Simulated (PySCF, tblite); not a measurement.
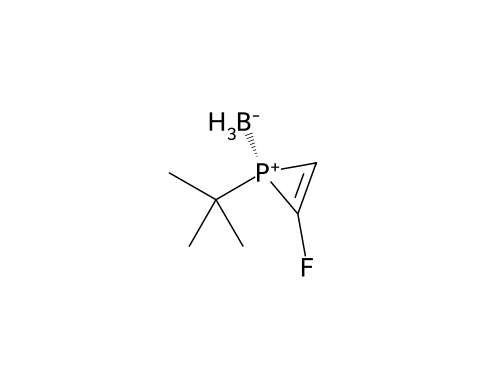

Transcribe the drawing into SMILES.

[BH3-][P@+]1(C(C)(C)C)C=C1F

Give the formula, hydrogens included.

C6H13BFP.

An optimisation with GFN2-xTB gave a structure of which point group?

C1.

More results for the same structure follow; atom numbers are the same in all pictures, views and colours differ. The geometry was computed by an optimisation with GFN2-xTB. A GFN2-xTB frequency run at this geometry shows a minimum.

Electronic properties

A GFN2-xTB frequency run at this geometry shows a minimum. Properties computed with PBE0/pcSseg-1, gas phase (PySCF 2.14.0).

What does the calculation give?

- dipole moment: 4.69 D
- HOMO energy (Kohn–Sham orbital): −7.78 eV
- LUMO energy (Kohn–Sham orbital): −0.67 eV
- HOMO–LUMO gap: 7.10 eV

NMR shielding

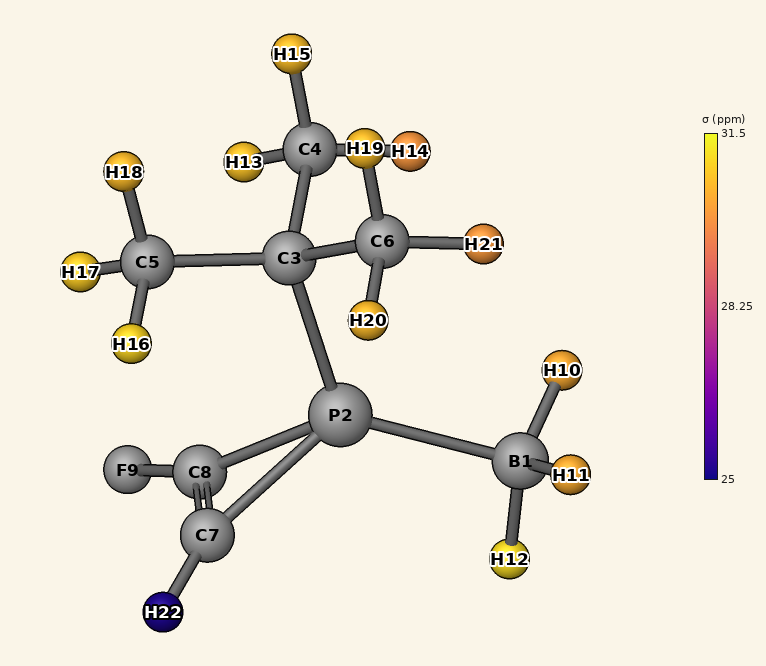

Atoms are coloured by their isotropic NMR shieldings (H only, the others grey). A GFN2-xTB frequency run at this geometry shows a minimum. Method: GIAO PBE0/pcSseg-1 NMR shielding, non-relativistic, gas phase (PySCF 2.14.0).

Give the isotropic NMR shieldings of the H atoms atom by atom.

```
atom  σ (ppm)
 H10    30.29
 H11    30.31
 H12    31.09
 H13    30.70
 H14    29.90
 H15    30.63
 H16    30.95
 H17    30.82
 H18    30.58
 H19    30.63
 H20    30.58
 H21    29.96
 H22    25.16
```

Ring current

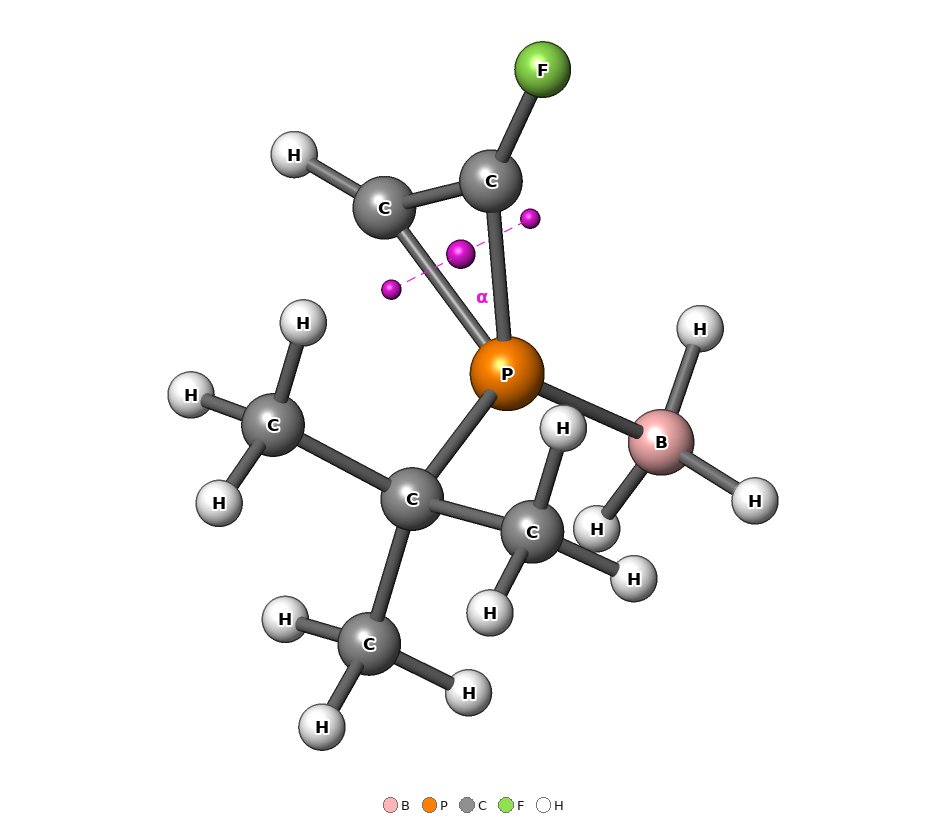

The small points mark where nucleus-independent chemical shifts (NICS) were computed: at the centre of each lettered ring and 1 Å above and below it. A GFN2-xTB frequency run at this geometry shows a minimum. Method: GIAO PBE0/pcSseg-1 NMR shielding, non-relativistic, gas phase (PySCF 2.14.0).

Give NICS(0), NICS(1) and the out-of-plane component NICS(1)zz for each ring (means of the two sides).

| ring | members | NICS(0) | NICS(1) | NICS(1)zz |
| --- | --- | --- | --- | --- |
| α | C2P | −23.8 | −6.8 | −12.6 |

Values in ppm.

The geometry is semi-empirical. Around B, P such bond lengths and angles can be off by a tenth of an ångström or more and by several degrees, and values that hang on the shape move with them.

Cost: one of the runs behind this, the PBE0/pcSseg-1 NMR shielding run (22 atoms in its input), took 2.6 min (wall time) on one thread (processor not recorded).
